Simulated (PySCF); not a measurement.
**Single-point calculation of SiF4 (charge +1)**

System: SiF4, charge +1, multiplicity 2.
Method: B2PLYP/6-311+G**, UKS (PySCF 2.14.0).

The geometry is that of the parent species in another charge or spin state. The geometry comes from this level: PBE0-D4/def2-TZVP.

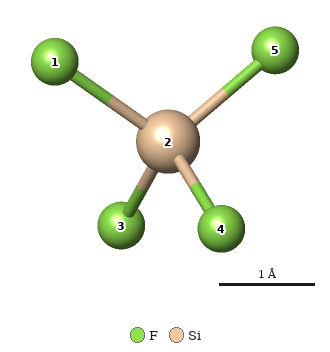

*The structure as given in the input (ball-and-stick view, seen at a tilt; atoms are numbered from 1 in the order of the input).*

The input (job.py):
```python
from pyscf import gto, dft, mp

mol = gto.M(
    atom='''
F    0.143200  -0.791930   1.338460
Si   0.000000   0.000000   0.000000
F   -1.047100   1.144420   0.181750
F   -0.477230  -0.967810  -1.129040
F    1.381130   0.615320  -0.391170
''',
    max_memory=1860,
    basis='6-311+g**',
    spin=1,
    charge=1,
    verbose=3,
)

ks = dft.UKS(mol)
ks.xc = '0.53*HF + 0.47*B88, 0.73*LYP'
ks.grids.level = 5
ks.conv_tol = 1e-10
ks.kernel()
if not ks.converged:
    ks = ks.newton().run(ks.mo_coeff, ks.mo_occ)

pt = mp.MP2(ks, frozen=9).run()
e_final = ks.e_tot + 0.27 * pt.e_corr
print('PT2 part  %.8f' % (0.27 * pt.e_corr))
print('E(%s) = %.9f' % ('B2PLYP', e_final))
```

Command:
```bash
OMP_NUM_THREADS=1 python job.py
```

What the program printed:
```
WARN: HOMO -0.586113829909234 >= LUMO -0.586113829909227

SCF not converged.
SCF energy = -687.978600171959 after 50 cycles  <S^2> = 0.77068201  2S+1 = 2.0205762
converged SCF energy = -687.978600190204  <S^2> = 0.77068107  2S+1 = 2.0205752
E(UMP2) = -689.107372714227  E_corr = -1.12877252402286
E(SCS-UMP2) = -689.053913827225  E_corr = -1.07531363702066
PT2 part  -0.30476858
E(B2PLYP) = -688.283368772
```

Results in brief:

- outcome: converged
- total energy: −688.283369 hartree
- SCF energy: −687.978600 hartree
- basis functions: 118
- ⟨S²⟩: 0.771
- hardware: 1 thread of Arm Neoverse V1, 24 GiB of memory available, shared host
- wall time: 4.5 min
- peak memory: 0.88 GiB

Further notes kept with the run: dipole of an ion depends on the origin.
